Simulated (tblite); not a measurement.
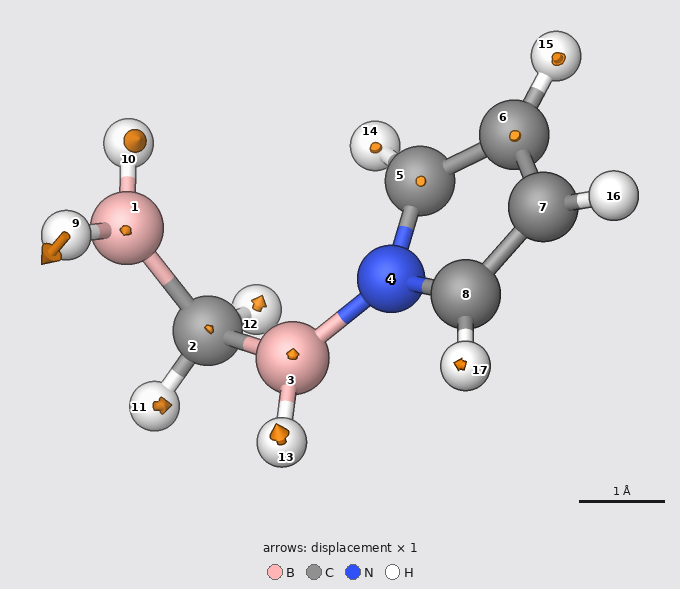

This is a relaxation of C$_{5}$H$_{9}$B$_{2}$N. The starting structure is drawn; orange arrows show the displacements, at their true length. The two geometries are superimposed by the best rigid fit.

A ball-and-stick model, seen at a tilt.

Level of theory: tblite 0.8.0, GFN2-xTB geometry optimisation, gas phase. 

### Which element moves most?

Hydrogen: up to 0.57 Å, against 0.13 Å for boron.

### Describe the change and its energy.

After 93 geometry steps the energy has fallen by 0.379 eV. The largest moves after the best rigid fit, 0.57 Å, are those of H9 and H10. Largest moves by element: H 0.57 Å, B 0.13 Å, C 0.11 Å, N 0.06 Å. Near-neighbour distances that change, for instance: B3–N4 1.537 → 1.418 Å, N4–C8 1.333 → 1.383 Å, C6–C7 1.380 → 1.423 Å, C2–H12 1.123 → 1.089 Å. Bond angles that change, for instance: C7–C8–H17 124.9° → 129.9°, B1–C2–B3 111.1° → 106.2°, N4–C8–H17 124.6° → 120.3°. Groups turn about B1–C2 by about 25°. The run took 0.54 s on 1 thread of Arm Neoverse V1, on a shared host.
